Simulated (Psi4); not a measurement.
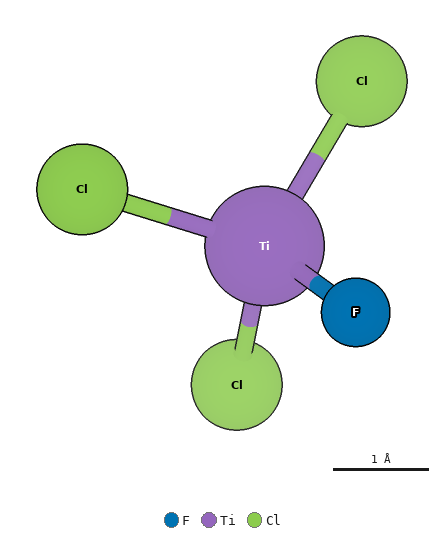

*The structure (ball-and-stick view, seen at a tilt). Sticks mark near contacts.*

# Energy and gradient calculation, with input and output: TiCl₃F (part 1 of 2)

System: TiCl₃F, SMILES [F][Ti]([Cl])([Cl])[Cl].
Method: PBE0/cc-pVDZ, RKS (Psi4 1.11).

The geometry comes from this level: PBE0-D4/def2-TZVP.

### The input (run.py)
```python
import psi4

psi4.set_memory(1600000000)
psi4.set_num_threads(1)
psi4.core.set_output_file('run.log', False)

geom = psi4.geometry("""
0 1
F     -0.998300     0.046400     1.499000
Ti    -0.036300    -0.011900     0.061000
Cl     1.539000    -1.476600     0.312300
Cl    -1.288300    -0.570000    -1.615800
Cl     0.833800     1.938500    -0.298000
units angstrom
symmetry c1
""")

psi4.set_options(dict(basis='cc-pVDZ', reference='rks', scf_type='df', basis_guess=True))

e = psi4.gradient('pbe0')
print('gradient / Eh bohr^-1')
print(e.np.round(6))
```

Launched with:
```bash
python run.py
```

### What the program printed
```
gradient() will perform analytic gradient computation.

  //>>>>>>>>>>>>>>>>>>>>>>>>>>>>>>>>>>>//
  //      Guess SCF, pcseg-0 Basis     //
  //<<<<<<<<<<<<<<<<<<<<<<<<<<<<<<<<<<<//

   => Loading Basis Set <=

    Name: PCSEG-0
    Role: ORBITAL
    Keyword: BASIS

         ---------------------------------------------------------
                           SCF Castup computation
         ---------------------------------------------------------
                                   SCF
                              RKS Reference
                        1 Threads,   1525 MiB Core
         ---------------------------------------------------------

  ==> Geometry <==

    Molecular point group: c1
    Full point group: C1

    Geometry (in Angstrom), charge = 0, multiplicity = 1:

       Center              X                  Y                   Z               Mass
    ------------   -----------------  -----------------  -----------------  -----------------
         F           -1.098485124854     0.066586959390     1.642140943866    18.998403162730
         TI          -0.136485124854     0.008286959390     0.204140943866    47.947941980000
         CL           1.438814875146    -1.456413040610     0.455440943866    34.968852682000
         CL          -1.388485124854    -0.549813040610    -1.472659056134    34.968852682000
         CL           0.733614875146     1.958686959390    -0.154859056134    34.968852682000

  Running in c1 symmetry.

  Rotational constants: A =      0.05277  B =      0.05277  C =      0.03847 [cm^-1]
  Rotational constants: A =   1581.98052  B =   1581.91504  C =   1153.15882 [MHz]
  Nuclear repulsion =  540.459440402293467

  Charge       = 0
  Multiplicity = 1
  Electrons    = 82
  Nalpha       = 41
  Nbeta        = 41

  ==> Algorithm <==

  SCF Algorithm Type is DF.
  DIIS enabled.
  MOM disabled.
  Fractional occupation disabled.
  Guess Type is SAD.
  Energy threshold   = 1.00e-08
  Density threshold  = 1.00e-08
  Integral threshold = 1.00e-12

  ==> Primary Basis <==

  Basis Set: PCSEG-0
    Blend: PCSEG-0
    Number of shells: 36
    Number of basis functions: 72
    Number of Cartesian functions: 74
    Spherical Harmonics?: true
    Max angular momentum: 2

  ==> DFT Potential <==

   => LibXC <=

    Version 7.1.2

   => Composite Functional: PBE0 <=

    PBE0 Hyb-GGA Exchange-Correlation Functional

    Deriv               =              1
    GGA                 =           TRUE
    Meta                =          FALSE

    Exchange Hybrid     =           TRUE
    MP2 Hybrid          =          FALSE

   => Exchange Functionals <=

    0.7500   Perdew, Burke & Ernzerhof

   => Exact (HF) Exchange <=

    0.2500               HF

   => Correlation Functionals <=

    1.0000   Perdew, Burke & Ernzerhof

   => LibXC Density Thresholds  <==

    XC_HYB_GGA_XC_PBEH:  1.00E-15

   => Molecular Quadrature <=

    Radial Scheme          =       TREUTLER
    Pruning Scheme         =           NONE
    Nuclear Scheme         =       TREUTLER

    Blocking Scheme        =         OCTREE
    BS radius alpha        =              1
    Pruning alpha          =              1
    Radial Points          =             75
    Spherical Points       =            302
    Total Points           =         108777
    Total Blocks           =            935
    Max Points             =            256
    Max Functions          =             62
    Weights Tolerance      =       1.00E-15

   => Loading Basis Set <=

    Name: (PCSEG-0 AUX)
    Role: JKFIT
    Keyword: DF_BASIS_SCF

  ==> Integral Setup <==

  DFHelper Memory: AOs need 0.031 GiB; user supplied 0.979 GiB.
  SCF_SUBTYPE=INCORE selected. In-core MEM_DF algorithm will be used.
  Using in-core AOs.

  ==> MemDFJK: Density-Fitted J/K Matrices <==

    J tasked:                   Yes
    K tasked:                   Yes
    wK tasked:                   No
    Memory [MiB]:              1002
    Algorithm:                 Core
    Schwarz Cutoff:           1E-12
    Mask sparsity (%):       9.3364
    Fitting Condition:        1E-10

   => Auxiliary Basis Set <=

  Basis Set: (PCSEG-0 AUX)
    Blend: DEF2-UNIVERSAL-JKFIT
    Number of shells: 197
    Number of basis functions: 725
    Number of Cartesian functions: 935
    Spherical Harmonics?: true
    Max angular momentum: 6

  Cached 100.0% of DFT collocation blocks in 0.138 [GiB].

  Minimum eigenvalue in the overlap matrix is 2.3989691133E-02.
  Reciprocal condition number of the overlap matrix is 7.1021060984E-03.
    Using symmetric orthogonalization.

  ==> Pre-Iterations <==

  SCF Guess: Superposition of Atomic Densities via on-the-fly atomic UHF (no occupation information).

   -------------------------
    Irrep   Nso     Nmo
   -------------------------
     A         72      72
   -------------------------
    Total      72      72
   -------------------------

  ==> Iterations <==

                           Total Energy        Delta E     RMS |[F,P]|

   @DF-RKS iter SAD: -2325.04596781662758   -2.32505e+03   0.00000e+00
   @DF-RKS iter   1: -2325.43292539378945   -3.86958e-01   1.11490e-02 ADIIS/DIIS
   @DF-RKS iter   2: -2310.66813167852706    1.47648e+01   8.10570e-02 ADIIS/DIIS
   @DF-RKS iter   3: -2323.98999316175832   -1.33219e+01   3.21006e-02 ADIIS/DIIS
   @DF-RKS iter   4: -2325.55031616813949   -1.56032e+00   1.04856e-02 ADIIS/DIIS
   @DF-RKS iter   5: -2325.73983543784607   -1.89519e-01   5.08524e-03 ADIIS/DIIS
   @DF-RKS iter   6: -2325.79317508508939   -5.33396e-02   9.40915e-04 ADIIS/DIIS
   @DF-RKS iter   7: -2325.79509604506802   -1.92096e-03   4.40322e-04 ADIIS/DIIS
   @DF-RKS iter   8: -2325.79560887620300   -5.12831e-04   2.42041e-05 DIIS
   @DF-RKS iter   9: -2325.79561067998839   -1.80379e-06   1.17199e-05 DIIS
   @DF-RKS iter  10: -2325.79561109122460   -4.11236e-07   1.39815e-06 DIIS
   @DF-RKS iter  11: -2325.79561109851147   -7.28687e-09   8.92611e-07 DIIS
   @DF-RKS iter  12: -2325.79561110071154   -2.20007e-09   1.13070e-07 DIIS
   @DF-RKS iter  13: -2325.79561110075110   -3.95630e-11   2.33589e-08 DIIS
   @DF-RKS iter  14: -2325.79561110075383   -2.72848e-12   3.59080e-09 DIIS
  Energy and wave function converged.

  ==> Post-Iterations <==

   Electrons on quadrature grid:
      Ntotal   =   82.0000112930 ; deviation = 1.129e-05

    Orbital Energies [Eh]
    ---------------------

    Doubly Occupied:

       1A   -179.499462     2A   -101.692818     3A   -101.692735
       4A   -101.692718     5A    -24.821588     6A    -20.134486
       7A    -17.067511     8A    -17.066591     9A    -17.066590
      10A     -9.446870    11A     -9.446857    12A     -9.446837
      13A     -7.311440    14A     -7.311386    15A     -7.311359
      16A     -7.307466    17A     -7.307459    18A     -7.307449
      19A     -7.307136    20A     -7.307117    21A     -7.307096
      22A     -2.535622    23A     -1.575825    24A     -1.556788
      25A     -1.556783    26A     -1.207247    27A     -0.861766
      28A     -0.851187    29A     -0.851168    30A     -0.505620
      31A     -0.490098    32A     -0.490096    33A     -0.428942
      34A     -0.422876    35A     -0.422867    36A     -0.404815
      37A     -0.404807    38A     -0.394439    39A     -0.373185
      40A     -0.373173    41A     -0.361548

    Virtual:

      42A     -0.152875    43A     -0.152872    44A     -0.122518
      45A     -0.122514    46A     -0.103986    47A      0.004203
      48A      0.180529    49A      0.210424    50A      0.220511
      51A      0.220537    52A      0.572852    53A      0.572870
      54A      0.588317    55A      0.588325    56A      0.644457
      57A      0.749285    58A      0.749293    59A      0.765867
      60A      0.994646    61A      0.994675    62A      1.001632
      63A      1.023055    64A      1.023085    65A      1.023968
      66A      1.127081    67A      1.127100    68A      1.266741
      69A      1.554402    70A      1.910437    71A      1.910447
      72A      2.080042

    Final Occupation by Irrep:
              A
    DOCC [    41 ]
    NA   [    41 ]
    NB   [    41 ]

  @DF-RKS Final Energy: -2325.79561110075383

   => Energetics <=

    Nuclear Repulsion Energy =            540.4594404022934668
    One-Electron Energy =               -4277.9910070989726592
    Two-Electron Energy =                1514.6258101241339773
    DFT Exchange-Correlation Energy =    -102.8898545282088719
    Empirical Dispersion Energy =           0.0000000000000000
    VV10 Nonlocal Energy =                  0.0000000000000000
    Total Energy =                      -2325.7956111007542859

Computation Completed

  //>>>>>>>>>>>>>>>>>>>>>>>>>>>>>>>>>>>//
  //                PBE0               //
  //<<<<<<<<<<<<<<<<<<<<<<<<<<<<<<<<<<<//

   => Loading Basis Set <=

    Name: CC-PVDZ
    Role: ORBITAL
    Keyword: BASIS

         ---------------------------------------------------------
                                   SCF
                              RKS Reference
                        1 Threads,   1525 MiB Core
         ---------------------------------------------------------

  ==> Geometry <==

    Molecular point group: c1
    Full point group: C1

    Geometry (in Angstrom), charge = 0, multiplicity = 1:

       Center              X                  Y                   Z               Mass
    ------------   -----------------  -----------------  -----------------  -----------------
         F           -1.098485124854     0.066586959390     1.642140943866    18.998403162730
         TI          -0.136485124854     0.008286959390     0.204140943866    47.947941980000
         CL           1.438814875146    -1.456413040610     0.455440943866    34.968852682000
         CL          -1.388485124854    -0.549813040610    -1.472659056134    34.968852682000
         CL           0.733614875146     1.958686959390    -0.154859056134    34.968852682000

  Running in c1 symmetry.

  Rotational constants: A =      0.05277  B =      0.05277  C =      0.03847 [cm^-1]
  Rotational constants: A =   1581.98052  B =   1581.91504  C =   1153.15882 [MHz]
  Nuclear repulsion =  540.459440402293467

  Charge       = 0
  Multiplicity = 1
  Electrons    = 82
  Nalpha       = 41
  Nbeta        = 41

  ==> Algorithm <==

  SCF Algorithm Type is DF.
  DIIS enabled.
  MOM disabled.
  Fractional occupation disabled.
  Guess Type is SAD.
  Energy threshold   = 1.00e-08
  Density threshold  = 1.00e-08
  Integral threshold = 1.00e-12

  ==> Primary Basis <==

  Basis Set: CC-PVDZ
    Blend: CC-PVDZ
    Number of shells: 45
    Number of basis functions: 111
    Number of Cartesian functions: 121
    Spherical Harmonics?: true
    Max angular momentum: 3

  ==> DFT Potential <==

   => LibXC <=

    Version 7.1.2

   => Composite Functional: PBE0 <=

    PBE0 Hyb-GGA Exchange-Correlation Functional

    Deriv               =              1
    GGA                 =           TRUE
    Meta                =          FALSE

    Exchange Hybrid     =           TRUE
    MP2 Hybrid          =          FALSE

   => Exchange Functionals <=

    0.7500   Perdew, Burke & Ernzerhof

   => Exact (HF) Exchange <=

    0.2500               HF

   => Correlation Functionals <=

    1.0000   Perdew, Burke & Ernzerhof

   => LibXC Density Thresholds  <==

    XC_HYB_GGA_XC_PBEH:  1.00E-15

   => Molecular Quadrature <=
```

The Psi4 run behind this (5 atoms in its input) took 26 s on one thread of Intel Xeon Platinum 8488C (Sapphire Rapids). The host was shared with other jobs.
